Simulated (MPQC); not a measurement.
# One shape, several levels: [SiH3]+ (SMILES [SiH3+])

Aim: a comparison of 3 runs (HF/pc-0, B3LYP/6-31G*, B3LYP/cc-pVDZ) of [SiH3]+. 

The results are computed with MPQC 2.3.1.

4 further runs of the same task are left out: 4 that didn't finish.

### Step 1. The molecule

[SiH3]+: 4 atoms, total charge +1, spin state singlet. SMILES: `[SiH3+]`. The shape is that of a PBE0-D4/def2-TZVP optimisation.

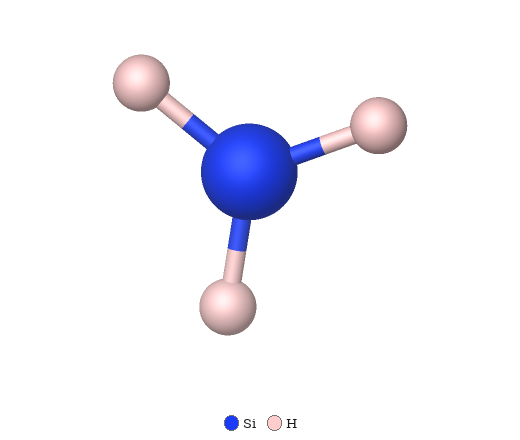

Viewed from a chosen angle; silicon blue, hydrogen pink.

### Step 2. The harmonic vibrations at HF/pc-0 (run 1)

The input, mol.in:

```
% H3Si
checkpoint: no
symmetry: c1
optimize: no
frequencies: yes
charge: 1
memory: 1000000000
method: RHF
molecule: (bohr)
  Si   0.00000000   0.00000000   0.00000000
  H    1.29805288   1.27632102   2.10326518
  H   -0.22374357  -2.77260617  -0.01870829
  H   -1.07430930   1.49609617  -2.08455689
basis: pc-0
```

Command:

```
$ mpqc mol.in > mol.out
```

Standard output:

```text
MPQC: Massively Parallel Quantum Chemistry
[...]
      CLSCF::init: total charge = 1
[...]
      nbasis = 12
[...]
      iter     1 energy = -286.9080938099 delta = 5.88487e-01
[...]
Value of the MolecularEnergy: -290.1559544974
[...]
  Total Gradient:
       1  Si   0.0000890786  -0.0000489625  -0.0001335573
       2   H   0.0002357300   0.0000580771   0.0005039961
       3   H   0.0000385031  -0.0005110227   0.0002349600
       4   H  -0.0003633116   0.0005019081  -0.0006053989
  The external rank is 6
  Frequencies (cm-1; negative is imaginary):
  A
     1  2329.96
     2  2329.90
     3  2211.73
     4   898.49
     5   898.39
     6   868.42
  THERMODYNAMIC ANALYSIS:
  Contributions to the nonelectronic enthalpy at 298.15 K:
                     kJ/mol       kcal/mol
    E0vib        =   57.0433      13.6337
    Evib(T)      =    0.4462       0.1066
    Erot(T)      =    3.7185       0.8887
    Etrans(T)    =    3.7185       0.8887
    PV(T)        =    2.4790       0.5925
    Total nonelectronic enthalpy:
    H_nonel(T)   =   67.4054      16.1103
  Contributions to the entropy at 298.15 K and 1.0 atm:
                     J/(mol*K)    cal/(mol*K)
    S_trans(T,P) =  151.5747      36.2272
[...]
      symmetry = c1
[...]
  LUMO is     9   A =  -0.260776
  total scf energy = -290.1559544974
[...]
```

Wall time 0.98 s (1 thread of Arm Neoverse V1, shared host).

### Step 3. Energy and gradient at B3LYP/6-31G(d) (spherical functions) (run 2)

The input, job.in:

```
molecule<Molecule>: (
  symmetry = c1
  unit = angstrom
  { atoms geometry } = {
    Si [ 0.000000 0.000000 0.000000 ]
    H  [ 0.686900 0.675400 1.113000 ]
    H  [ -0.118400 -1.467200 -0.009900 ]
    H  [ -0.568500 0.791700 -1.103100 ]
  }
)
basis<GaussianBasisSet>: (
  name = "6-31G*"
  molecule = $:molecule
  basisdir = "."
  puream = yes
)
mpqc: (
  checkpoint = no
  savestate = no
  restart = no
  do_energy = yes
  do_gradient = yes
  optimize = no
  mole<CLKS>: (
    molecule = $:molecule
    basis = $:basis
    total_charge = 1
    memory = 1000000000
    print_evals = yes
    print_npa = yes
    maxiter = 120
    value_accuracy = 1e-08
    functional<StdDenFunctional>: ( name = "B3LYP" )
    integrator<RadialAngularIntegrator>: ( grid = xfine )
    guess_wavefunction<CLHF>: (
      molecule = $:molecule
      total_charge = 1
      memory = 1000000000
      value_accuracy = 1e-3
      basis<GaussianBasisSet>: (
        name = "STO-3G"
        molecule = $:molecule
      )
    )
  )
)
```

The basis set 6-31G* is read from a file made from the Basis Set Exchange's data (not shown).

Command:

```
$ mpqc job.in > job.out
```

Standard output:

```text
MPQC: Massively Parallel Quantum Chemistry
[...]
      CLSCF::init: total charge = 1
[...]
      nbasis = 12
[...]
      iter     1 energy = -286.9080938437 delta = 5.88487e-01
[...]
  Integrated electron density error = -0.000119197926
  iter     1 energy = -290.8834587715 delta = 2.87619e-01
  Integrated electron density error = 0.000000299343
  iter     2 energy = -290.9309161966 delta = 2.03135e-02
[...]
  Integrated electron density error = -0.000000000317
  iter     7 energy = -290.9314456238 delta = 1.04031e-06
  Integrated electron density error = -0.000000000317
  iter     8 energy = -290.9314456238 delta = 1.25447e-07
  Integrated electron density error = -0.000000000313
  iter     9 energy = -290.9314456238 delta = 3.45231e-08
[...]
  LUMO is     9   A =  -0.386767
  total scf energy = -290.9314456238
[...]
  Integrated electron density error = -0.000000004620
  Total Gradient:
[...]
Value of the MolecularEnergy: -290.9314456238
  Gradient of the MolecularEnergy:
      1    0.0000022167
      2    0.0000061195
      3    0.0000038341
      4   -0.0000927112
      5   -0.0000953045
      6   -0.0001499503
      7    0.0000162969
      8    0.0001963314
      9    0.0000019092
     10    0.0000741976
     11   -0.0001071463
     12    0.0001442070
[...]
        symmetry = c1
[...]
```

Run time: 4.2 s. Hardware: 1 thread of Arm Neoverse V1, shared host.

### Step 4. Energy and forces at B3LYP/cc-pVDZ (run 3)

The input, mol.in:

```
molecule<Molecule>: (
   symmetry = c1
   unit = angstrom
   { atoms geometry } = {
      Si [ 0.000000 0.000000 0.000000 ]
      H  [ 0.686900 0.675400 1.113000 ]
      H  [ -0.118400 -1.467200 -0.009900 ]
      H  [ -0.568500 0.791700 -1.103100 ]
   }
)
basis<GaussianBasisSet>: (
   name = "cc-pVDZ"
   molecule = $:molecule
   basisdir = "."
   puream = yes
)
mpqc: (
   checkpoint = no
   savestate = no
   restart = no
   do_energy = yes
   do_gradient = yes
   optimize = no
   mole<CLKS>: (
      molecule = $:molecule
      basis = $:basis
      total_charge = 1
      memory = 1000000000
      print_evals = yes
      print_npa = yes
      maxiter = 120
      value_accuracy = 1e-08
      functional<StdDenFunctional>: ( name = "B3LYP" )
      integrator<RadialAngularIntegrator>: ( grid = xfine )
      guess_wavefunction<ExtendedHuckelWfn>: (
         molecule = $:molecule
         total_charge = 1
         multiplicity = 1
         basis<GaussianBasisSet>: (
            name = "STO-3G"
            molecule = $:molecule
         )
      )
   )
)
```

The basis set cc-pVDZ is read from a file made from the Basis Set Exchange's data (not shown).

Command:

```
$ mpqc -o mol.out mol.in
```

Standard output:

```text
MPQC: Massively Parallel Quantum Chemistry
[...]
  CLSCF::init: total charge = 1
[...]
  nbasis = 33
[...]
  Integrated electron density error = -0.000144596320
  iter     1 energy = -237.5101035299 delta = 3.99527e-01
  Integrated electron density error = -0.000033851523
  iter     2 energy = -289.8233234504 delta = 6.64082e-01
[...]
  Integrated electron density error = 0.000000000760
  iter    10 energy = -290.9484122796 delta = 3.10053e-07
  Integrated electron density error = 0.000000000760
  iter    11 energy = -290.9484122796 delta = 6.13394e-08
  Integrated electron density error = 0.000000000759
  iter    12 energy = -290.9484122796 delta = 1.61335e-08
[...]
  LUMO is     9   A =  -0.387663
  total scf energy = -290.9484122796
[...]
  Integrated electron density error = 0.000000001742
  Total Gradient:
[...]
Value of the MolecularEnergy: -290.9484122796
  Gradient of the MolecularEnergy:
      1    0.0000022457
      2    0.0000057057
      3    0.0000037450
      4   -0.0017600208
      5   -0.0017346835
      6   -0.0028514779
      7    0.0003036955
      8    0.0037577533
      9    0.0000259568
     10    0.0014540796
     11   -0.0020287756
     12    0.0028217761
[...]
        symmetry = c1
[...]
```

It took 8.1 s on 1 thread of Arm Neoverse V1, shared host.

### Step 5. All runs side by side

```
run                               level         task  starting guess  energy (Eh)  HOMO energy (eV)  LUMO energy (eV)  HOMO–LUMO gap (eV)  wall time
  1                             HF/pc-0  frequencies   program's own  -290.155954            -21.11             -7.10               14.02     0.98 s
  2  B3LYP/6-31G* (spherical functions)     gradient          STO-3G  -290.931446            -17.55            -10.52                7.03      4.2 s
  3                       B3LYP/cc-pVDZ     gradient   huckel STO-3G  -290.948412            -17.49            -10.55                6.94      8.1 s
```

### Step 6. Results

| quantity | value |
| --- | --- |
| run 3: total energy | -290.94841 Eh |
| run 3: HOMO energy | -17.49 eV |
| run 3: LUMO energy | -10.55 eV |
| run 3: HOMO–LUMO gap | 6.94 eV |
| run 3: largest force on an atom | 0.194 eV/Å |

In words: The HOMO–LUMO gap runs from 6.94 eV (B3LYP/cc-pVDZ) to 14.02 eV (HF/pc-0). The two ends differ in method and basis. All runs together took 13 s, the longest 8.1 s.
